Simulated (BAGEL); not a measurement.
# MgH2 (SMILES [H][Mg][H]): CASPT2(4,6)/6-31G(d) (density fitting with qzvpp-jkfit, spherical functions)

Aim: the vertical singlet–triplet gap of MgH2 at CASPT2(4,6)/6-31G* (density fitting with qzvpp-jkfit, spherical functions), from 2 runs. 

Program for the calculation: BAGEL 1.2.2.

3 further runs of the same task are left out: 3 set aside as unsound or not needed. Runs told in other sessions of the task aren't counted.

**1. The system as given**

The species is MgH2 (3 atoms), meant as a singlet with charge 0. As SMILES, `[H][Mg][H]`. The shape comes from GFN2-xTB, which is rough for such elements, and wasn't checked as a minimum.

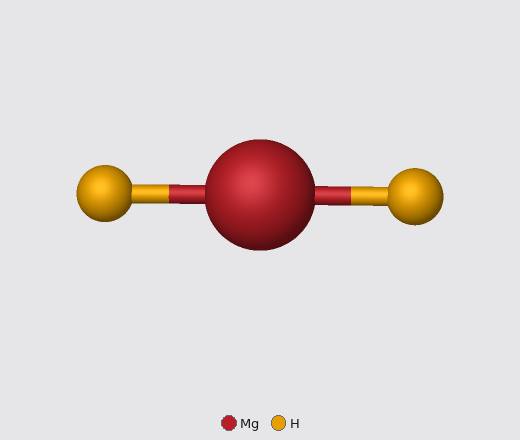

Viewed from a chosen angle; magnesium red, hydrogen amber.

**2. A single-point energy at CASPT2(4,6)/6-31G(d) (density fitting with qzvpp-jkfit, spherical functions)**

job.json reads:

```json
{ "bagel" : [

{
  "title" : "molecule",
  "basis" : "6-31gs.json",
  "df_basis" : "qzvpp-jkfit",
  "angstrom" : "true",
  "geometry" : [
    { "atom" : "Mg", "xyz" : [    0.000850,    0.000480,    0.000960 ] },
    { "atom" : "H", "xyz" : [   -0.017730,   -0.021700,    1.630720 ] },
    { "atom" : "H", "xyz" : [    0.016880,    0.021220,   -1.631680 ] }
  ]
},
{
  "title" : "hf"
},
{
  "title" : "casscf",
  "nstate" : 1,
  "nact" : 6,
  "nclosed" : 5,
  "maxiter" : 200,
  "natocc" : "true"
},
{
  "title" : "print",
  "file" : "orbitals.molden",
  "orbitals" : "true"
},
{
  "title" : "smith",
  "method" : "caspt2",
  "ms" : "true",
  "xms" : "true",
  "sssr" : "true",
  "shift" : 0.0,
  "ncore" : 1
}

]}
```

The basis set 6-31G* is read from a file made from the Basis Set Exchange's data (not shown).

The run is started by

```bash
$ BAGEL_NUM_THREADS=1 BAGEL job.json > job.out
```

Output:

```text
* using 1 threads per process

  ===============================================================
  ===============================================================

  *** Geometry ***

  { "atom" : "Mg", "xyz" : [      0.001606,      0.000907,      0.001814 ] },
  { "atom" : "H", "xyz" : [     -0.033505,     -0.041007,      3.081614 ] },
  { "atom" : "H", "xyz" : [      0.031899,      0.040100,     -3.083428 ] },

  Number of auxiliary basis functions:      148

  Since a DF basis is specified, we compute 2- and 3-index integrals:
    o Being stored without compression. Storage requirement is 0.001 GB

  Number of basis functions:       22
  Number of electrons      :       14

    * METHOD: MOLECULE                             0.02

  *** RHF ***

  === Nuclear Repulsion ===
     7.9469070753

      * DIIS with orbital gradients will be used.

[... 8 lines left out ...]
    * SCF iteration converged.
[... 1 line left out ...]
    * Permanent dipole moment:
[... 22 lines left out ...]
    * Second-order optimization converged. *
[... 11 lines left out ...]
     * ci vector, state   0, <S^2> = 0.0000
[... 4 lines left out ...]
    * METHOD: CASSCF                               0.23

    * METHOD: PRINT                                0.00

  === SMITH program ===

    * freezing 1 orbital

    * Approximate memory requirement for SMITH calulation per MPI process:
      o Storage requirement for T-amplitude, lambda, and residual is 0.00 GB
      o Storage requirement for MO integrals is 0.00 GB
    * Calculating and saving rdm4f

    * Zeroth order energy : state  0       -1.5405022200

    * CASPT2 iteration is performed using redundant basis

      ---- iteration ----

        0    -0.01255876     0.00283434      0.01
        1    -0.01269826     0.00055792      0.01
        2    -0.01270365     0.00009121      0.01
        3    -0.01270377     0.00001470      0.01
        4    -0.01270378     0.00000258      0.01
        5    -0.01270378     0.00000046      0.01

      -------------------

    * CASPT2 energy : state  0     -200.7584679681
        reference weight              0.9931099830

    * METHOD: SMITH                                0.16

  ===============================================================
```

Wall time 0.59 s (1 thread of Arm Neoverse V2, shared host).

**3. The triplet at the same level**

input.json reads:

```json
{ "bagel": [

{
  "title": "molecule",
  "basis": "6-31gs.json",
  "df_basis": "qzvpp-jkfit",
  "angstrom": true,
  "geometry": [
    { "atom": "Mg", "xyz": [       0.000850,       0.000480,       0.000960 ] },
    { "atom": "H", "xyz": [      -0.017730,      -0.021700,       1.630720 ] },
    { "atom": "H", "xyz": [       0.016880,       0.021220,      -1.631680 ] }
  ]
},

{
  "title": "hf"
},

{
  "title": "casscf",
  "nstate": 1,
  "nact": 6,
  "nclosed": 5,
  "nspin": 2,
  "maxiter": 200,
  "natocc": true
},

{
  "title": "print",
  "file": "orbitals.molden",
  "orbitals": true
},

{
  "title": "smith",
  "method": "caspt2",
  "ms": true,
  "xms": true,
  "sssr": true,
  "shift": 0.0,
  "ncore": 1
}

]}
```

The basis set 6-31G* is read from a file made from the Basis Set Exchange's data (not shown).

The run is started by

```bash
$ BAGEL_NUM_THREADS=1 BAGEL input.json > input.out
```

Output:

```text
* using 1 threads per process

  ===============================================================
  ===============================================================

  *** Geometry ***

  { "atom" : "Mg", "xyz" : [      0.001606,      0.000907,      0.001814 ] },
  { "atom" : "H", "xyz" : [     -0.033505,     -0.041007,      3.081614 ] },
  { "atom" : "H", "xyz" : [      0.031899,      0.040100,     -3.083428 ] },

  Number of auxiliary basis functions:      148

  Since a DF basis is specified, we compute 2- and 3-index integrals:
    o Being stored without compression. Storage requirement is 0.001 GB

  Number of basis functions:       22
  Number of electrons      :       14

    * METHOD: MOLECULE                             0.02

  *** RHF ***

  === Nuclear Repulsion ===
     7.9469070753

      * DIIS with orbital gradients will be used.

[... 8 lines left out ...]
    * SCF iteration converged.
[... 1 line left out ...]
    * Permanent dipole moment:
[... 22 lines left out ...]
    * Second-order optimization converged. *
[... 11 lines left out ...]
     * ci vector, state   0, <S^2> = 2.0000
[... 8 lines left out ...]
    * METHOD: CASSCF                               0.83

    * METHOD: PRINT                                0.00

  === SMITH program ===

    * freezing 1 orbital

    * Approximate memory requirement for SMITH calulation per MPI process:
      o Storage requirement for T-amplitude, lambda, and residual is 0.00 GB
      o Storage requirement for MO integrals is 0.00 GB
    * Calculating and saving rdm4f

    * Zeroth order energy : state  0       -1.1679228928

    * CASPT2 iteration is performed using redundant basis

      ---- iteration ----

        0    -0.01388008     0.00163099      0.01
        1    -0.01393741     0.00021279      0.01
        2    -0.01393955     0.00004508      0.01
        3    -0.01393963     0.00000907      0.01
        4    -0.01393963     0.00000203      0.01
        5    -0.01393963     0.00000029      0.01

      -------------------

    * CASPT2 energy : state  0     -200.5723004533
        reference weight              0.9904279247

    * METHOD: SMITH                                0.17

  ===============================================================
```

It took 1.2 s on 1 thread of Arm Neoverse V2, shared host.

**4. Summary of results**

Level: CASPT2(4,6)/6-31G* (density fitting with qzvpp-jkfit, spherical functions), 1 core orbital frozen.

| quantity | value |
| --- | --- |
| singlet: total energy | -200.75847 Eh |
| triplet: total energy | -200.57230 Eh |
| vertical energy of the triplet above the singlet | 5.066 eV |

What this shows: At this shape the triplet lies 5.07 eV (489 kJ/mol) above the singlet.
